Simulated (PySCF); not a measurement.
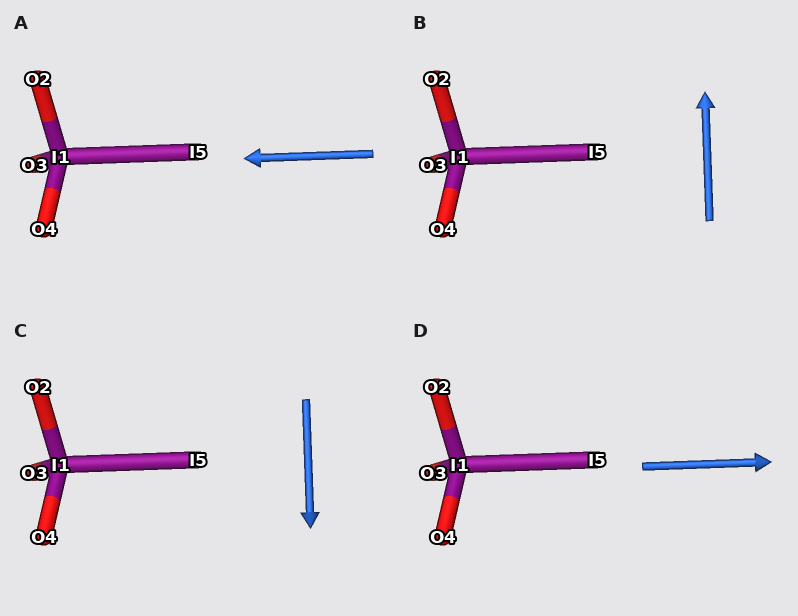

The same molecule four times, each with an arrow. The computed structure is the end point of a PBE0/def2-SVP with core potentials optimisation. Method: RKS-based PBE0, I def2-SVP with ECP28, O def2-SVP; scalar-relativistic core potentials; density fitting (PySCF 2.14.0).

Question: Which arrow points along the dipole moment, from the negative to the positive end?

Answer: D. The dipole moment is 2.80 D; it points from the side of O2, O3, O4 to the side of I5 (the outermost atoms at the two ends).

The PySCF run behind this (5 atoms in its input) needed 90 s on 2 threads of Arm Neoverse N1. The host was shared with other jobs, which can slow a run.
